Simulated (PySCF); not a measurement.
**C$_{6}$H$_{6}$ClNO: excited-state calculation**

C$_{6}$H$_{6}$ClNO, computed with TDDFT wB97X-D/6-31G*, vertical, gas phase, core orbitals frozen in the response (PySCF 2.14.0).

The geometry comes from this level: GFN2-xTB. It belongs to a series of runs on one base structure; here: wB97X-D/6-31G*; 25 states; guess sap.

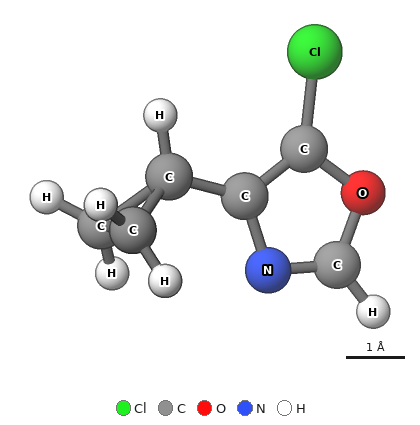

Figure 1. The structure (ball-and-stick view, seen at a tilt). Bond lengths as drawn: C–C 1.37 to 1.51 Å, C–Cl 1.70 Å, C–H 1.07 to 1.08 Å, C–N 1.29 to 1.37 Å and C–O 1.34 to 1.36 Å.

### The input
```
{"job": {"kind": "uv", "xc": "wB97X-D", "basis": "6-31G*", "nstates": 25, "ntriplets": 5, "tda": false, "scf": {"guess": "sap"}}, "charge": 0, "multiplicity": 1}
Cl     1.070003     2.619868    -1.709566
C      1.352241     1.225210    -0.786350
O      2.633941     0.864244    -0.525386
C      2.514172    -0.249759     0.207147
N      1.297158    -0.614141     0.425601
C      0.509932     0.317426    -0.202321
C     -0.951202     0.272222    -0.198199
C     -1.654224    -0.250451     1.028082
C     -1.632069    -1.071778    -0.214795
H      3.398597    -0.746270     0.550800
H     -1.409305     1.086740    -0.743545
H     -2.574656     0.230366     1.321369
H     -1.029800    -0.566813     1.848350
H     -2.537101    -1.169505    -0.793994
H     -0.992102    -1.939368    -0.229105
```

The first line tells a small driver script what to run in PySCF; the rest is the geometry in Å.

Hardware: 1 CPU thread, shared host.

Launch command:
```bash
OMP_NUM_THREADS=1 python <driver script> task.json out
```

### The program's output
```
final grid: 133432 points
cycle   1  E = -708.1519218123  dE =  1.027e+02  |g| = 1.174e+01  |ddm| = 5.425e+01
cycle   2  E = -466.9606097726  dE =  2.412e+02  |g| = 1.778e+01  |ddm| = 6.918e+01
cycle   3  E = -757.2218701464  dE = -2.903e+02  |g| = 1.166e+01  |ddm| = 5.216e+01
cycle   4  E = -725.9779798116  dE =  3.124e+01  |g| = 1.355e+01  |ddm| = 5.495e+01
cycle   5  E = -821.3346709173  dE = -9.536e+01  |g| = 1.838e+00  |ddm| = 4.810e+01
cycle   6  E = -821.3802724863  dE = -4.560e-02  |g| = 1.948e+00  |ddm| = 4.123e+00
cycle   7  E = -822.2088360483  dE = -8.286e-01  |g| = 2.046e-01  |ddm| = 1.876e+00
cycle   8  E = -822.2184045119  dE = -9.568e-03  |g| = 9.447e-02  |ddm| = 3.066e-01
cycle   9  E = -822.2203515932  dE = -1.947e-03  |g| = 3.552e-02  |ddm| = 9.676e-02
cycle  10  E = -822.2206227186  dE = -2.711e-04  |g| = 6.704e-03  |ddm| = 3.175e-02
cycle  11  E = -822.2206414841  dE = -1.877e-05  |g| = 4.032e-03  |ddm| = 1.398e-02
cycle  12  E = -822.2206459523  dE = -4.468e-06  |g| = 9.983e-04  |ddm| = 5.078e-03
cycle  13  E = -822.2206463960  dE = -4.436e-07  |g| = 4.289e-04  |ddm| = 1.830e-03
cycle  14  E = -822.2206464615  dE = -6.551e-08  |g| = 1.050e-04  |ddm| = 6.423e-04
cycle  15  E = -822.2206464681  dE = -6.593e-09  |g| = 3.002e-05  |ddm| = 2.507e-04
cycle  16  E = -822.2206464685  dE = -4.600e-10  |g| = 1.445e-05  |ddm| = 7.249e-05
converged SCF energy = -822.2206464685

Static polarisability (au): isotropic 73.835, principal 47.105 82.298 92.102

Singlet excitations
state   eV       nm        f      main configurations
  1   5.9935    206.9   0.16476   H->L 0.95
  2   6.4820    191.3   0.00208   H->L+1 0.93
  3   6.6823    185.5   0.00193   H-1->L 0.75, H-3->L 0.16
  4   7.1085    174.4   0.24159   H->L+2 0.81, H-2->L 0.11
  5   8.0927    153.2   0.42465   H-2->L 0.80, H->L+2 0.10
  6   8.1272    152.6   0.00854   H-1->L+2 0.76, H-3->L+2 0.10
  7   8.5236    145.5   0.00015   H-3->L 0.69, H-1->L 0.13
  8   8.7777    141.2   0.00584   H-1->L+1 0.47, H-4->L+1 0.35, H-3->L+1 0.12
  9   8.8858    139.5   0.00002   H-4->L 0.48, H->L+3 0.35
 10   8.8950    139.4   0.00430   H->L+3 0.51, H-4->L 0.33
 11   9.1986    134.8   0.01290   H-2->L+2 0.66, H-5->L 0.15
 12   9.2036    134.7   0.00233   H-2->L+1 0.43, H->L+5 0.14, H->L+7 0.14
 13   9.2551    134.0   0.00039   H-2->L+1 0.33, H->L+5 0.18, H->L+4 0.17
 14   9.3923    132.0   0.01317   H-3->L+2 0.75, H-1->L+2 0.12
 15   9.4784    130.8   0.07925   H-5->L 0.64, H-2->L+2 0.11
 16   9.7595    127.0   0.04911   H-4->L+1 0.44, H-1->L+1 0.37
 17   9.8312    126.1   0.00994   H->L+4 0.54, H->L+5 0.15, H-8->L 0.11
 18   9.8596    125.7   0.00052   H-6->L 0.80
 19   9.8758    125.5   0.00464   H-8->L 0.71
 20  10.0027    124.0   0.00439   H-6->L+1 0.51, H->L+7 0.09, H-2->L+1 0.09
 21  10.1744    121.9   0.00027   H-9->L 0.61, H-6->L+1 0.10
 22  10.1849    121.7   0.00899   H-3->L+3 0.58, H-1->L+3 0.34
 23  10.2930    120.5   0.01164   H->L+7 0.41, H->L+5 0.23, H-9->L 0.12
 24  10.3387    119.9   0.00385   H-3->L+1 0.81, H-1->L+1 0.09
 25  10.4910    118.2   0.03410   H-5->L+2 0.69, H-7->L 0.19

Triplet excitations (Tamm-Dancoff, eV): 4.0515 5.5675 5.8625 6.0816 6.4520
```

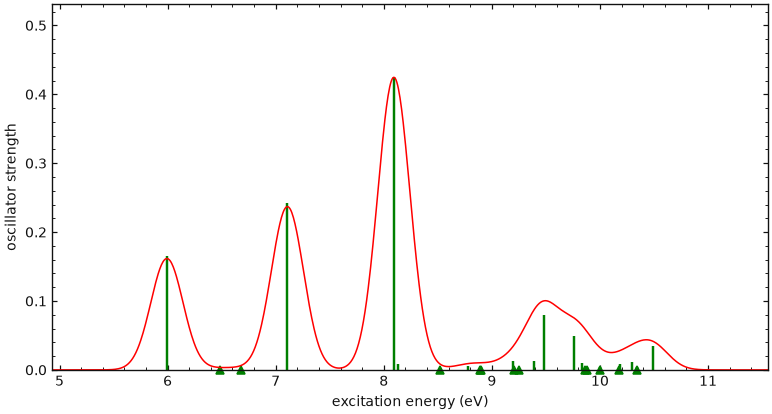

Figure 2. Computed excitations as sticks (degenerate states added up, dark ones marked on the axis), with a Gaussian envelope of 0.35 eV full width at half maximum, scaled to the tallest. Of the 25 states the lowest lies at 5.99 eV (f = 0.165); the strongest line is at 8.09 eV, or 153 nm (f = 0.425).

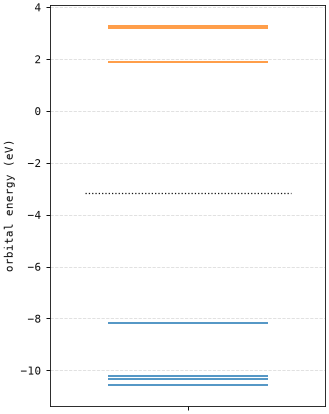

Figure 3. Orbital energies near the frontier; the dotted line parts filled from empty levels, and levels within 0.02 eV of each other stand side by side. Highest filled −8.19 eV, lowest empty 1.87 eV, 10.06 eV apart.

### Summary

| quantity | value |
| --- | --- |
| outcome | converged |
| total energy | −822.220646 hartree |
| HOMO | −8.19 eV |
| LUMO | 1.87 eV |
| dipole moment | 0.27 D |
| mean polarisability | 73.83 a.u. |
| lowest singlet excitation | 5.99 eV |
| wall time | 56 s |
| peak memory | 0.76 GiB |

### Notes

Settings chosen away from the usual ones: wB97X-D/6-31G*; 25 states; guess sap.

Hardware: one thread of Arm Neoverse V1. The machine was shared with other jobs.
